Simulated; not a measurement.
# K2Sc: one candidate structure

Aim: relax K2Sc from this start, MgGa2 type (P6_3/mmc, No. 194), and see where it ends.

Program: an electronic-structure code. Level of theory: DFT PBE, scalar-relativistic, plane waves, PAW. These are calculated values, not measurements.

## 1. The starting structure

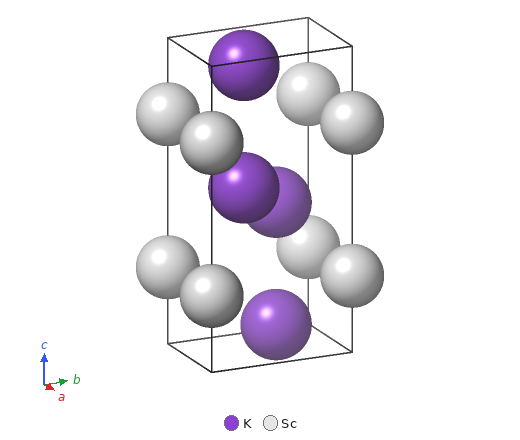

The starting structure, seen slightly off an axis (potassium purple, scandium white). Atoms on the faces are drawn again on the opposite ones.

Coordinates:

```
CELL_PARAMETERS angstrom
5.17175 0.00000 0.00000
-2.58588 4.47887 0.00000
0.00000 0.00000 8.31434
ATOMIC_POSITIONS crystal
K 0.33333 0.66667 0.45000
K 0.66667 0.33333 0.95000
K 0.33333 0.66667 0.05000
K 0.66667 0.33333 0.55000
Sc 0.00000 0.00000 0.25000
Sc 0.00000 0.00000 0.75000
```

## 2. A first look at the start

Input file input.yaml:

```yaml
crystal:
  lattice:
    - [5.171752256, 0.0, 0.0]
    - [-2.5858761281, 4.4788688358, 0.0]
    - [0.0, 0.0, 8.3143376087]
  atoms:
    - { symbol: K, position: [0.3333333333, 0.6666666667, 0.45] }
    - { symbol: K, position: [0.6666666667, 0.3333333333, 0.95] }
    - { symbol: K, position: [0.3333333333, 0.6666666667, 0.05] }
    - { symbol: K, position: [0.6666666667, 0.3333333333, 0.55] }
    - { symbol: Sc, position: [0.0, 0.0, 0.25] }
    - { symbol: Sc, position: [0.0, 0.0, 0.75] }
basis:
  ecutwfc: 420
kpoints:
  mp_grid: { grid: [6, 6, 2] }
hamiltonian:
  xc: pbe
scf:
  occupations: { method: gaussian, width: 0.1 }
  lower_state_search: "off"
output:
  forces: true
  stress: true
  eigenvalues: true
```

On the command line:

```console
$ dft run input.yaml --threads 1 --pin off --max-ram 2560MiB --backend cpu --events-out ev --progress --plain --runs-dir out
```

Log, cut to the lines that bear on the results:

```text
[...]
SCF converged after 7 iterations
Free energy (F): -10415.730915 eV
[...]
E sigma→0 (E₀):  -10415.717541 eV
Entropy (-TS):   -0.026748 eV (-4.458 meV/atom)
Fermi energy:    6.622843 eV
[...]
--- Forces (eV/Å), atoms counted from 1 ---
  atom   1  K      0.00000000    -0.00000000     0.44572275
  atom   2  K     -0.00000000     0.00000000     0.44572275
  atom   3  K      0.00000000    -0.00000000    -0.44572275
  atom   4  K     -0.00000000    -0.00000000    -0.44572275
  atom   5  Sc    -0.00000000     0.00000000    -0.00000000
  atom   6  Sc     0.00000000    -0.00000000     0.00000000
[...]
--- Stress (GPa, compression-positive) ---
        8.060279      -0.000000       0.000000
       -0.000000       8.060279      -0.000000
        0.000000      -0.000000       4.720527
  P = ⅓ Tr σ = 6.9470 GPa (69.470 kbar)
--- Band table (eV; the first three rows and the last of 14) ---
[...]
```

Run time: 5.5 s. Hardware: 1 thread of Arm Neoverse V1, shared host; peak memory 0.41 GiB.

Read-out: pressure 6.9 GPa, largest force 0.45 eV/Å, gap on this mesh none (metal). Stress or forces are large, so a loose relaxation on a coarse mesh comes first.

[end of part 1 of 3]
